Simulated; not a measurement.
```xyz
10

C    -1.7452   -1.3813   -0.1229
Al   -0.1447   -0.2955    0.2427
N     1.0331    0.5896    1.2787
B     1.4724    1.0740   -0.1602
O     2.1891    1.8657   -1.0974
H    -1.8474   -2.1895    0.5515
H    -2.6550   -0.6869    0.0205
H    -1.7330   -1.6782   -1.1908
H     1.8122   -0.0833    1.5910
H     1.7015    2.7342   -1.1099
```

Level of theory: SCF B3LYP, Gaussian basis.

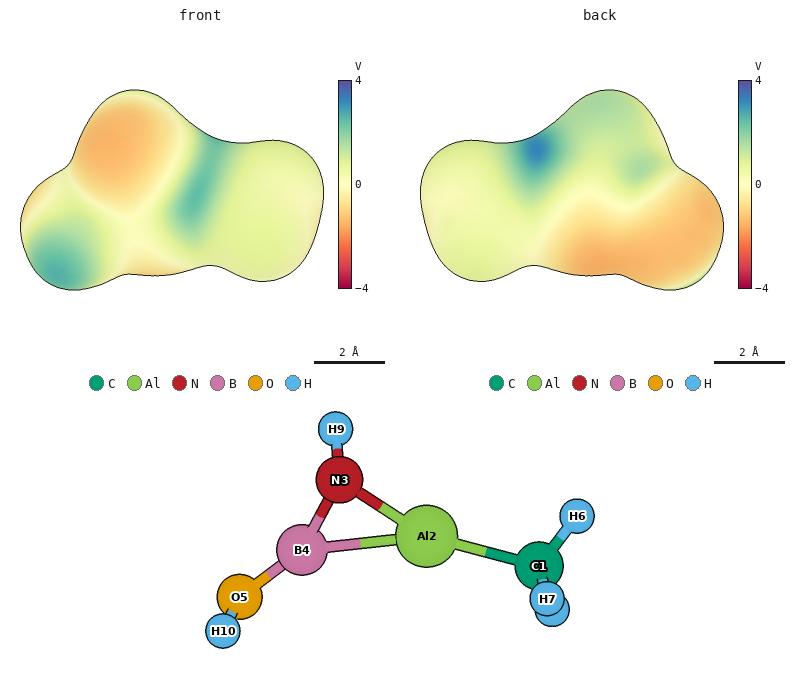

CH5AlBNO (SMILES [CH3][Al]1[NH][B]1O). The molecular electrostatic potential painted on the density surface at 0.002 e/bohr³, seen from the front and from behind; the colour scale runs from red (negative) to blue (positive). The bare structure is drawn below in the same view.

Where is the surface potential most negative and most positive?

Answer. The most negative region (about −1.5 V) lies over N3, the most positive (about +3.0 V) over Al2. N3 is a likely acceptor of a hydrogen bond.

Cost: the run behind this (10 atoms in its input) took 5.5 s on one thread of Arm Neoverse V2. The host was shared, and the program was a development build.
